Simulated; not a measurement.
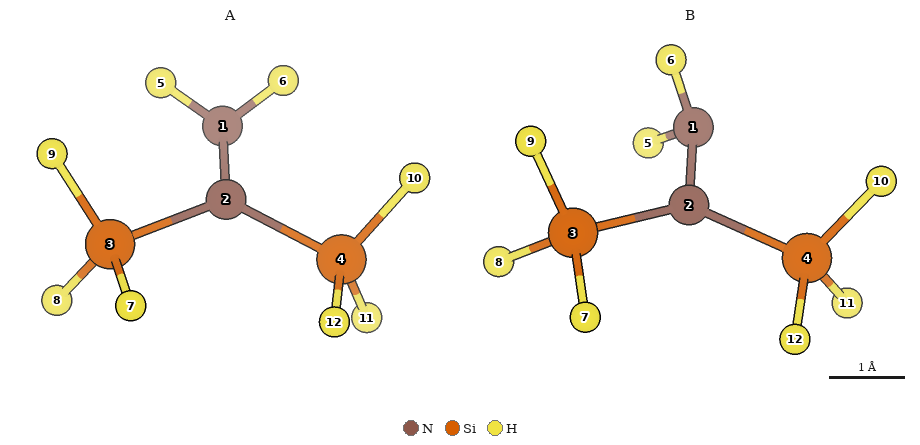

Two geometries of Si2N2H8, drawn at one scale. One is the start of a relaxation, the other its converged end. The picture is a ball-and-stick view, seen at a tilt.

Theory: RKS LDA/def2-SVP. Settings: no spin polarisation; force threshold 0.015 eV/Å; at most 40 steps.

**Which of the two is the end point?**

Structure B is the relaxed one. The run was meant to prepare an end point of a later path (inversion) calculation, from a guessed geometry; whether the relaxed structure still is that end point isn't judged here. The energy falls by 0.451 eV in 12 accepted moves (13 points after the start). Largest force component: 1.3 eV/Å at the start, 0.007 eV/Å at the end. The line search rejected the trial step at point 4 of the run, counted from 0. The atom that moves furthest after the best rigid fit is H5 (1.30 Å). Largest moves by element: H 1.30 Å, Si 0.19 Å, N 0.15 Å. Near-neighbour distances that change, for instance: Si3–H7 1.457 → 1.505 Å, Si3–H8 1.465 → 1.513 Å, Si4–H11 1.465 → 1.508 Å, N1–N2 1.451 → 1.410 Å. Among the angles between lasting bonds that change: N2–Si4–H10 104.8° → 111.3°, N2–Si3–H9 104.6° → 110.2°, N2–N1–H5 107.1° → 111.3°. Among other motions, groups turn about N1–N2 by about 85°.

Timing: the LDA/def2-SVP relaxation behind this (12 atoms in its input) took 16 s of wall time on 2 threads of Arm Neoverse V2, with a peak memory of 0.14 GiB. Command: `dft run input.yaml --threads 2 --pin off --max-ram 3072MiB --backend cpu --events-out ev --progress --plain --runs-dir out`. The host was shared, so the time is rough. The program was a development build.
